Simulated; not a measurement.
## NaI: single-point calculation

- system: NaI (Pm-3m, 2 atoms in the cell)
- method: DFT, PBE, plane waves, PAW, no spin polarisation

The structure was built on a prototype by a generator. Some settings of this run were made unusual or wrong on purpose. The geometry comes from this level: r2SCAN.

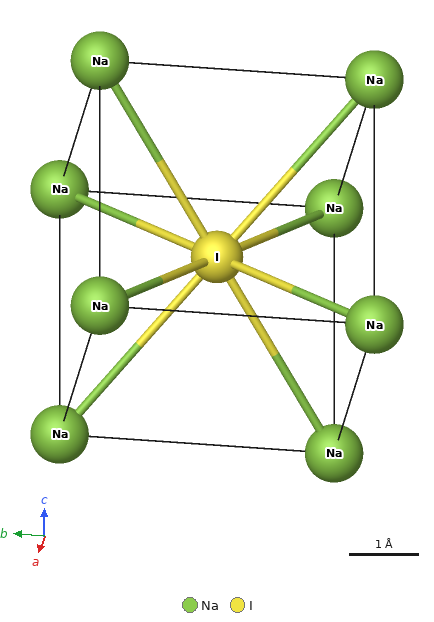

*The structure (ball-and-stick view of the cell of the calculation, seen at an oblique angle). An atom can appear more than once, as a periodic image.*

Near neighbours in the periodic cell (some may lie outside the picture): Na has 8 I at 3.50 Å; I has 8 Na at 3.50 Å.

What the run reported

| quantity | value |
| --- | --- |
| outcome | converged |
| space group (tolerance 0.01 Å) | Pm-3m (221) |
| electrons treated | 26 |
| free energy | −8996.7478 eV |
| Fermi energy | 4.175 eV |
| gap on the k-point mesh | 2.68 eV |
| hardware | 4 threads of Arm Neoverse V1, 24 GiB of memory available, shared host |
| wall time | 4.4 s (CPU time 8.7 s) |
| peak memory | 0.46 GiB |

Some settings of this run were drawn to be unusual or wrong. It converged; results that depend on the unusual settings are not reference values. So coarse a mesh can miss the band edges, so the true gap of this method can be much smaller, or zero.

The input
```yaml
crystal:
  lattice:
    - [4.0405366932, 0.0, 0.0]
    - [0.0, 4.0405366932, 0.0]
    - [0.0, 0.0, 4.0405366932]
  atoms:
    - { symbol: Na, position: [0.0, 0.0, 0.0] }
    - { symbol: I, position: [0.5, 0.5, 0.5] }
kpoints:
  mp_grid: { grid: [1, 1, 1] }
hamiltonian:
  xc: pbe
scf:
  occupations: { method: fixed }
output:
  optics:
    e_range: [0.5, 15]
    de: 0.2
    sigma: 0.15
    scissors: 0.3
    scheme: fermi_dirac
    bands: { spectra_wanted_up_to: 15 }
```

Run as:
```bash
dft run input.yaml --threads 4 --pin off --max-ram 3686MiB --backend cpu --events-out ev --progress --plain --runs-dir out
```

The program's output
```
Engine: dft, aarch64-unknown-linux-gnu
Pseudopotentials: kind: paw
Pseudopotential: Na, paw, valence charge 9, recommended cutoff 420 eV (normal), Na.paw
Pseudopotential: I, paw, valence charge 17, recommended cutoff 420 eV (normal), I.paw
Functional definition: PBE
  parameter kappa = 0.804
  parameter beta = 0.06672455060314922
  exchange = pbe_x(kappa = kappa, mu = beta*pi^2/3)
  correlation = pbe_c(beta = beta)
Crystal: 2 atoms, lattice volume = 65.966 Å³
Basis set: ecut = 420 eV, 1309 PW (Γ)
Bands: 17, of which v1, the nominal top of the filled ones, is band 13 counted from 1 (12 counted from 0)
Symmetry: 48 space group operations
Space group: Pm-3m (ITA 221), of the structure as read, at distance tolerance 4.0e-5 Å
k-points: 1
Non-local potential: Na, projectors of the file, l = 0: 3, l = 1: 2, l = 2: 1
Non-local potential: I, projectors of the file, l = 0: 2, l = 1: 2, l = 2: 2, l = 3: 2
PAW form: soft (Blöchl's): semilocal exchange-correlation on the pseudo side does not see the compensation charge
PAW one-centre angular grid: Na, 110 points (default); XC on 64 Gauss nodes
PAW one-centre angular grid: I, 590 points (default); XC on 64 Gauss nodes
Initial density: superposition of atomic densities (neutral atoms: chi_scale 0, normalization atom), corrected by the library's trained network
Initial wavefunctions: pseudopotential atomic-orbital guess
Functional: x = pbe(κ = 0.804, μ = 0.2195149727645171), c = pbe(β = 0.06672455060314922)
SCF iter   1: F=—  HF=-8996.744858 eV  |F-HF|=—  |Δ(HF+E_count)|=         —  Δρ=2.14e-2  dr2=5.69e-1  ethr=1.77e-3  ⟨swp⟩=5.0  Hψ=74  notcnv=0  defer=1
preconditioner: auto → Resta (q_TF=auto, 2.336 Å⁻¹)  ε∞=2.8  [insulator: Δε(μ)=2.937 eV  Ē_g=9.610 eV  n_scr=18 (ndim 8)  ℏωp=12.9 eV  f_vac=0.051  ε∞_Penn≈2.8]
SCF iter   2: F=—  HF=-8996.698079 eV  |F-HF|=—  |Δ(HF+E_count)|=   4.68e-2  Δρ=1.16e-2  dr2=1.40e-1  ethr=1.77e-3  ⟨swp⟩=2.0  Hψ=28  notcnv=0  defer=1
SCF iter   3: F=—  HF=-8996.744434 eV  |F-HF|=—  |Δ(HF+E_count)|=   4.64e-2  Δρ=2.64e-3  dr2=3.81e-3  ethr=5.40e-4  ⟨swp⟩=2.0  Hψ=24  notcnv=0  defer=1
SCF iter   4: F=—  HF=-8996.747501 eV  |F-HF|=—  |Δ(HF+E_count)|=   3.07e-3  Δρ=8.54e-4  dr2=3.93e-4  ethr=1.46e-5  ⟨swp⟩=3.0  Hψ=36  notcnv=0  defer=1
SCF iter   5: F=—  HF=-8996.747803 eV  |F-HF|=—  |Δ(HF+E_count)|=   3.02e-4  Δρ=8.96e-5  dr2=3.81e-6  ethr=1.51e-6  ⟨swp⟩=2.0  Hψ=24  notcnv=0  defer=1
SCF iter   6: F=—  HF=-8996.747797 eV  |F-HF|=—  |Δ(HF+E_count)|=   6.29e-6  Δρ=3.09e-5  dr2=2.91e-7  ethr=1.47e-8  ⟨swp⟩=2.0  Hψ=30  notcnv=0  defer=1
SCF iter   7: F=—  HF=-8996.747815 eV  |F-HF|=—  |Δ(HF+E_count)|=   1.85e-5  Δρ=7.16e-6  dr2=4.45e-8  ethr=1.12e-9  ⟨swp⟩=3.0  Hψ=30  notcnv=0  defer=1
SCF iter   8: F=—  HF=-8996.747815 eV  |F-HF|=—  |Δ(HF+E_count)|=   1.75e-8  Δρ=1.30e-6  dr2=1.43e-9  ethr=1.71e-10  ⟨swp⟩=2.0  Hψ=23  notcnv=0  defer=1
SCF iter   9: F=—  HF=-8996.747815 eV  |F-HF|=—  |Δ(HF+E_count)|=  4.00e-11  Δρ=3.05e-7  dr2=6.68e-11  ethr=5.50e-12  ⟨swp⟩=2.0  Hψ=23  notcnv=0  defer=1
SCF iter  10: F=-8996.747815 eV  HF=-8996.747815 eV  |F-HF|=0.00e0  |Δ(HF+E_count)|=  3.64e-11  Δρ=3.90e-8  dr2=8.07e-13  ethr=1.00e-12  ⟨swp⟩=6.0  Hψ=70  notcnv=0
SCF 1 converged in 10 iterations: F = -8996.747815 eV  dr2 = 8.07e-13
  greatest PAW one-centre occupation: 0.999 electrons in one spin orbital (limit 2), on the Na atom at site 0 (counted from 0), in its partial waves of l = 0
```

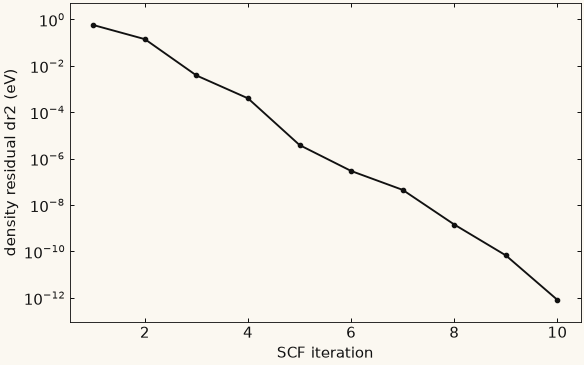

*Convergence of the self-consistent field: density residual dr2 against the SCF iteration.*

The residual falls at every step.

```
NSCF: frozen V_eff on 1 k-points
Optics k sum: 0 of 1 k-points
Optics k sum: 1 of 1 k-points
Optics k sum: 0 of 1 k-points
Optics k sum: 1 of 1 k-points
Optics k sum: 0 of 1 k-points
Optics k sum: 1 of 1 k-points
WARN: output.optics: on 59 of the rows wanted, those up to 15.000 eV, the energy-loss function is not bounded in the bands left out, and is left empty along some axis. In full: what the bands over the 28 summed would add to eps1, eps2 and the energy-loss function is held between a lower and an upper bound (12 Lanczos steps). eps1, eps2 and their loss function (loss_summed_bands) are given on every row as the summed bands alone make them. Along an axis, on a row where the two bounds hold the loss function to about 1 % of the greater of itself and 0.5 % of |1/eps|, its cell (loss_completed) is given, with the completed eps1 and eps2 that it is formed of (a cell that is left empty reads nan in the table and null in the record). The two bounds hold it so along every axis on 14 of the 73 rows up to 15.000 eV; on the other 59, the lowest at 0.600 eV, those cells are left empty along some axis; the steps ended with no row wanted left that a further step could bound, as where the summed bands' own error is too great, or, of a sum inside the cells of its k-points, where these part, or are assumed to part, too far in what the bands left out add (a denser output.optics.nscf_kmesh narrows that). The run works to bound the rows up to 15.000 eV and no higher ones: a peak of the loss function over that energy may be left empty with no warning. To have the run work for it, set output.optics.bands.spectra_wanted_up_to to a higher energy. perfect_screening_sum, loss_f_sum_n_eff and, beside carriers, perfect_screening_limit are those of loss_summed_bands: over the bounded function the two sums would run over rows that are not all bounded, and lack what the bands left out lay past the top of the energy grid. Bounded is said of the bands left out alone, which are those that the basis at basis.ecutwfc holds: it says nothing of that cutoff, of the k-point mesh, of what the sum inside its cells errs by (eps2_relative_error), of the factors of all_electron_strengths, nor of how far the SCF is converged. The bands left out are taken at the k-points, and what their mean over the points' cells stands off that by is in neither bound: what is assumed of it, which the test of a row counts in, is 0.49 % of |eps| at the most among the values given; a lone k-point or star has no spread of its own, and two or three are taken to part by no less than one; an output.optics.nscf_kmesh whose points fall into four stars or more gives its own (unshifted, two points a side of a simple cubic cell, which gave two of 64 atoms their empty rows back, and three of a face- or body-centred one)
SCF converged after 10 iterations
Free energy (F): -8996.747815 eV
Harris-Foulkes:  -8996.747815 eV  (|F-HF|=0.00e0)
Internal energy: -8996.747815 eV  (E = F + TS)
E sigma→0 (E₀):  -8996.747815 eV
Fermi energy:    4.174885 eV
--- Per-component energies (eV) ---
  E_band       = -583.927081
  E_kinetic    = 318.144215
  E_local      = -3282.275115  (includes V_loc(G=0)·N_el)
  E_nonlocal   = 30.503197
  E_hartree    = 1499.628589
  E_xc         = -167.536597
  E_vxc        = -179.575823  (∫ρ·V_xc dr)
  E_paw        = -5087.311669  (= ΣΔE_a)
  E_vpaw       = -469.980652  (= ΣTr[D̂ρ^β])
  E_aug_tail   = -0.000041  (compensation charges beyond the density's cutoff)
  E_ewald      = -2307.900394
  E_smearing   = -0.000000  (= −TS)
  E_closure    = 0.000000  (closes the sum)
  Σ components = -8996.747815   (vs F -8996.747815, Δ=0.00e0)
--- Band table (eV) ---
  k-point 0: bands = ["-47.8223", "-38.1529", "-38.1529", "-38.1323", "-38.1323", "-38.1323", "-19.7247", "-19.7247", "-19.7247", "-6.7890", "4.1749", "4.1749", "4.1749", "6.8565", "10.3736", "10.3736", "15.6209"]
```

File optics_head.txt
```
# E[eV]	eps2_xx	eps2_yy	eps2_zz	eps2_xy	eps2_xz	eps2_yz	eps1_xx	eps1_yy	eps1_zz	eps1_xy	eps1_xz	eps1_yz	loss_summed_bands_xx	loss_summed_bands_yy	loss_summed_bands_zz	eps1_completed_xx	eps1_completed_yy	eps1_completed_zz	eps2_completed_xx	eps2_completed_yy	eps2_completed_zz	loss_completed_xx	loss_co
# format = dft-optics/6
# eps_inf(xx yy zz) = 4.353174 4.353174 4.353174
# eps_inf_bands = summed_not_bounded
# eps_inf_summed_bands(xx yy zz) = 4.353174 4.353174 4.353174
# eps_inf_completed(xx yy zz) = withheld withheld withheld
# k_sum = mesh_cells
# eps2_relative_error = 0.0944
# eps_inf_relative_error = 0.0396
# f_sum_n_eff(xx yy zz) = 10.077143 10.077143 10.077143 of n_electrons = 26.000000
# f_sum_n_eff_momentum_only(xx yy zz) = 7.406538 7.406538 7.406538
# loss_f_sum_n_eff(xx yy zz) = 10.419494 10.419494 10.419494
# perfect_screening_sum(xx yy zz) = 0.770283 0.770283 0.770283
# perfect_screening_sum_on_rows(xx yy zz) = 0.770283 0.770283 0.770283
# the maxima of the summed bands' own loss function (the loss_summed_bands columns) are measured between the rows too: peak_sampling_summed_bands says what part of their heights the rows count for, and missed_extrema_summed_bands lists those of which they count for under four fifths, the half width
# peak_sampling_summed_bands_xx(least_part_sampled least_sampled_at_ev n_extrema n_missed) = 9.959414e-1 8.494614446831203 4 0
# peak_sampling_summed_bands_yy(least_part_sampled least_sampled_at_ev n_extrema n_missed) = 9.959414e-1 8.49461444683111 4 0
# peak_sampling_summed_bands_zz(least_part_sampled least_sampled_at_ev n_extrema n_missed) = 9.959414e-1 8.494614446831076 4 0
# peak_sampling_completed and missed_extrema_completed say the same of the loss function that is bounded in the bands left out (the loss_completed columns), of its maxima between two points that are bounded alone
# peak_sampling_completed_xx(least_part_sampled least_sampled_at_ev n_extrema n_missed) = 9.972574e-1 4.94230029173162 1 0
# peak_sampling_completed_yy(least_part_sampled least_sampled_at_ev n_extrema n_missed) = 9.972574e-1 4.942300291731602 1 0
# peak_sampling_completed_zz(least_part_sampled least_sampled_at_ev n_extrema n_missed) = 9.972574e-1 4.942300291731595 1 0
# n_bands = 28
# n_bands_set_by = photon_energy
# the loss_summed_bands columns' heights are not shown to be converged in n_bands (drawn for output.optics.bands)
# valid_up_to_ev = 16.138487
# least_direct_gap_ev = 2.681571e0 at k(fractional) = 0.000000 0.000000 0.000000, k_point = 0, channel = 0, bands = 12 13 (counted from 0)
# evaluated_top_ev = 76.600000
# all_electron_strengths = true
# band_completion = completed
# the eps1, eps2 and loss_summed_bands columns, and eps_inf_summed_bands or eps1_interband_at_0, are the summed bands' own on every row. eps_inf is eps_inf_completed where that is given along all three axes. loss_summed_bands is the loss function of that eps1 and eps2 (beside carriers the total's).
# response = whole
# tolerance = 0.01
# method = lanczos_chains
# lanczos_steps = 12
# chains_run = together
# ended_by = wanted_rows_settled
# boundable_up_to_ev = 16.588487
# wanted_up_to_ev = 15.000000
# the run works to bound the rows up to wanted_up_to_ev and no higher ones, so that a peak of the completed columns over that energy may read nan with no warning: a higher spectra_wanted_up_to under output.optics.bands (a deck at auto types it in the place of auto) has the run work for it too
# change_inside_cells = 0.0049 (assumed)
# the bands left out are taken at the k-points, and what their mean over the points' cells stands off that by is in neither bound: this much, as a part of |eps| at the most among the values given, which the test of a row counts in (under method = linear_solves it holds an estimate of how far a sum a
# bound_at_0(xx yy zz) = limited_by_mesh_spread limited_by_mesh_spread limited_by_mesh_spread
# rows_by_bound_xx(bounded bounds_too_wide limited_by_band_error limited_by_mesh_spread above_boundable_range not_finite) = 14 0 0 59 0 0
# rows_by_bound_yy(bounded bounds_too_wide limited_by_band_error limited_by_mesh_spread above_boundable_range not_finite) = 14 0 0 59 0 0
# rows_by_bound_zz(bounded bounds_too_wide limited_by_band_error limited_by_mesh_spread above_boundable_range not_finite) = 14 0 0 59 0 0
# bounded_ranges_ev_xx = 4.400000-7.000000
# bounded_ranges_ev_yy = 4.400000-7.000000
# bounded_ranges_ev_zz = 4.400000-7.000000
```
